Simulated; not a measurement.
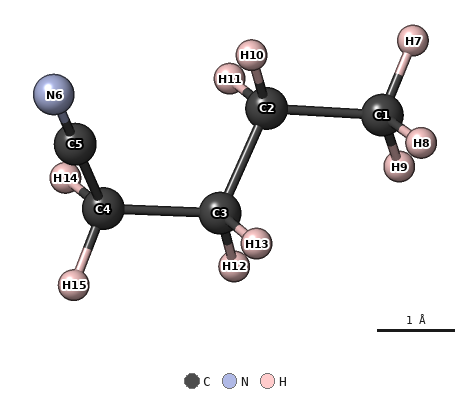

Figure 1. The structure as given in the input (ball-and-stick view, seen at a tilt; atoms are numbered from 1 in the order of the input). Bond lengths as drawn: C–C 1.49 to 1.55 Å, C–H 1.09 Å and C–N 1.15 Å.

Run report: C₅H₉N, frequency calculation

C₅H₉N, computed with HF/STO-3G, RHF.

The geometry was optimised with HF/STO-3G. Figures and captions count atoms from 1; the log counts them from 0 in places.

**The input**
```yaml
crystal:
  periodic: [false, false, false]
  atoms:
    - {symbol: C, position_ang: [-1.140321, 1.218854, -1.369412]}
    - {symbol: C, position_ang: [-0.774294, 0.366231, -0.139557]}
    - {symbol: C, position_ang: [0.555202, -0.394430, -0.337064]}
    - {symbol: C, position_ang: [0.936776, -1.273188, 0.882291]}
    - {symbol: C, position_ang: [1.186632, -0.466895, 2.113237]}
    - {symbol: N, position_ang: [1.382302, 0.160407, 3.062392]}
    - {symbol: H, position_ang: [-2.078280, 1.740000, -1.203025]}
    - {symbol: H, position_ang: [-0.370124, 1.958453, -1.567141]}
    - {symbol: H, position_ang: [-1.248576, 0.595505, -2.252136]}
    - {symbol: H, position_ang: [-0.695250, 1.008541, 0.735458]}
    - {symbol: H, position_ang: [-1.570774, -0.349712, 0.055133]}
    - {symbol: H, position_ang: [0.477379, -1.047064, -1.204591]}
    - {symbol: H, position_ang: [1.359293, 0.312726, -0.531210]}
    - {symbol: H, position_ang: [0.139887, -1.986710, 1.095408]}
    - {symbol: H, position_ang: [1.840148, -1.842708, 0.660217]}
basis:
  gaussian:
    orbitals: STO-3G
phonons:
  temperatures: {t_min: 298.15, t_max: 298.15, t_step: 1}
hamiltonian:
  xc: hf
```

Hardware: 1 thread of Arm Neoverse V1, 24 GiB of memory available, shared host.

Launched with:
```bash
dft run job.yaml --threads 1 --pin off --max-ram 3480MiB --events-out events.jsonl --progress --plain --runs-dir runs
```

**What the program printed**
```
Functional definition: HF
  name "HF"
  exchange = exact_x
  correlation = 0
595 factors; integrals over basis functions are off by at most 1.5e-5 eV
mean field evaluation 1: about -6690.2273 eV, gradient 3.6e1 eV
mean field evaluation 2: about -6690.4377 eV, gradient 3.6e1 eV
mean field evaluation 4: about -6694.3101 eV, gradient 2.8e0 eV
mean field evaluation 8: about -6694.3460 eV, gradient 5.1e-2 eV
mean field -6694.34602788 eV, -246.0126789340 hartree, gradient 4.8e-5 eV, S^2 0.000000; 0 other end points of the search recorded, 0 dependent functions left out
the calculation of the forces begins
reference -6694.34602788 eV, -246.0126789340 hartree; 23, 23 occupied and 16, 16 virtual orbitals, 595 factors
these checks for a lower state are left out or cut short: stability, starts, cluster_reference, orbital_swaps, neighbouring_geometries, increment
595 factors; integrals over basis functions are off by at most 1.5e-5 eV
mean field evaluation 16: about -6694.3458 eV, gradient 2.9e-6 eV
mean field -6694.34576756 eV, -246.0126693673 hartree, gradient 2.9e-6 eV, S^2 0.000000; 0 other end points of the search recorded, 0 dependent functions left out
[... from here on the field's lines of each further geometry are left out, up to the last ...]
the calculation of the forces begins
reference -6694.34599984 eV, -246.0126779034 hartree; 23, 23 occupied and 16, 16 virtual orbitals, 595 factors
these checks for a lower state are left out or cut short: stability, starts, cluster_reference, orbital_swaps, neighbouring_geometries, increment
595 factors; integrals over basis functions are off by at most 1.5e-5 eV
mean field evaluation 640: about -6694.3460 eV, gradient 2.9e-6 eV
mean field -6694.34599993 eV, -246.0126779066 hartree, gradient 2.9e-6 eV, S^2 0.000000; 0 other end points of the search recorded, 0 dependent functions left out
the calculation of the forces begins
reference -6694.34599993 eV, -246.0126779066 hartree; 23, 23 occupied and 16, 16 virtual orbitals, 595 factors
Total energy: -6694.34602788 eV, -246.0126789340 hartree
Atom 0 at    -1.140321     1.218854    -1.369412 Å, force    -0.000068     0.000012    -0.000109 eV/Å
Atom 1 at    -0.774294     0.366231    -0.139557 Å, force    -0.000019     0.000033    -0.000218 eV/Å
Atom 2 at     0.555202    -0.394430    -0.337064 Å, force     0.000097    -0.000032     0.000055 eV/Å
Atom 3 at     0.936776    -1.273188     0.882291 Å, force    -0.000016     0.000106     0.000019 eV/Å
Atom 4 at     1.186632    -0.466895     2.113237 Å, force     0.000183     0.000085     0.000391 eV/Å
Atom 5 at     1.382302     0.160407     3.062392 Å, force     0.000075    -0.000142    -0.000269 eV/Å
Atom 6 at    -2.078280     1.740000    -1.203025 Å, force     0.000008     0.000038     0.000088 eV/Å
Atom 7 at    -0.370124     1.958453    -1.567141 Å, force     0.000045     0.000058    -0.000091 eV/Å
Atom 8 at    -1.248576     0.595505    -2.252136 Å, force    -0.000060    -0.000015     0.000107 eV/Å
Atom 9 at    -0.695250     1.008541     0.735458 Å, force     0.000016    -0.000022    -0.000178 eV/Å
Atom 10 at    -1.570774    -0.349712     0.055133 Å, force     0.000018    -0.000081     0.000006 eV/Å
Atom 11 at     0.477379    -1.047064    -1.204591 Å, force     0.000034     0.000022     0.000056 eV/Å
Atom 12 at     1.359293     0.312726    -0.531210 Å, force    -0.000106    -0.000061     0.000267 eV/Å
Atom 13 at     0.139887    -1.986710     1.095408 Å, force    -0.000065    -0.000165    -0.000090 eV/Å
Atom 14 at     1.840148    -1.842708     0.660217 Å, force    -0.000143     0.000163    -0.000033 eV/Å
Dipole moment:    -0.137326    -0.313710    -0.572917 e Å
Vibrations: 87.63 101.25 228.61 255.41 299.50 436.76 444.20 659.57 862.09 954.05 978.89 1084.76 1122.25 1202.68 1260.61 1328.65 1346.02 1457.37 1501.22 1563.26 1588.94 1630.03 1714.75 1747.91 1785.40 1816.38 1828.67 1835.32 1846.58 2757.49 3569.49 3601.47 3608.86 3614.07 3711.33 3720.44 3733.04 3752.83 3753.80 cm⁻¹, zero-point energy 4.264534 eV
```

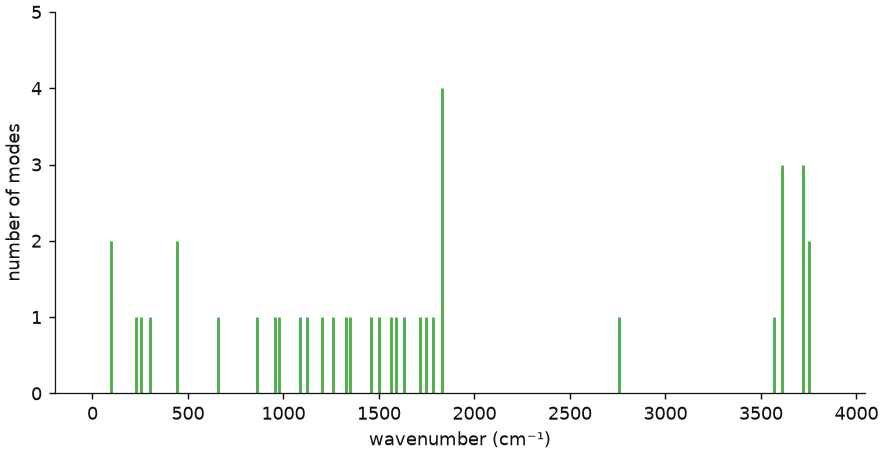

Figure 2. Harmonic vibrational wavenumbers from the force constants; neighbouring modes closer than 17 cm⁻¹ are counted in one stick. 39 modes from 88 to 3754 cm⁻¹, none imaginary.

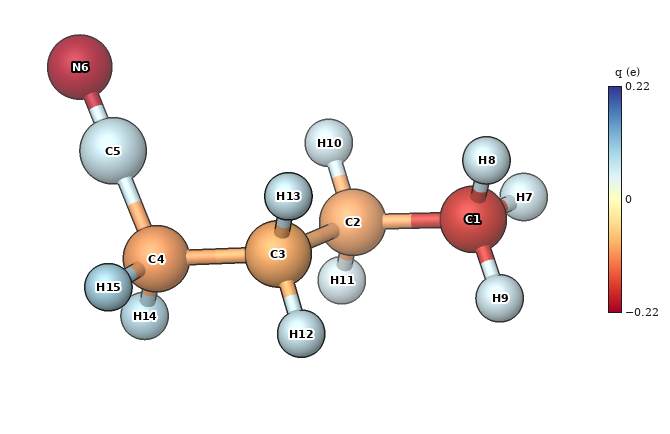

Figure 3. Mulliken charges, as the colour of each atom (ball-and-stick view, seen at a tilt; atoms are numbered from 1 in the order of the input; Mulliken charges depend strongly on the basis). By element: C −0.18 to +0.07, N −0.20 and H +0.05 to +0.09 e.

**Summary**

```json
{"quantity": "outcome", "value": "converged"}
{"quantity": "total energy", "value": "−246.012679 hartree"}
{"quantity": "basis functions", "value": "39"}
{"quantity": "largest force", "value": "0.000 eV/Å"}
{"quantity": "zero-point energy", "value": "0.156719 hartree"}
{"quantity": "dipole moment", "value": "3.21 D"}
{"quantity": "wavenumbers, lowest and highest", "value": "88 and 3754 cm⁻¹"}
{"quantity": "wall time", "value": "91 s"}
{"quantity": "peak memory", "value": "0.088 GiB"}
```
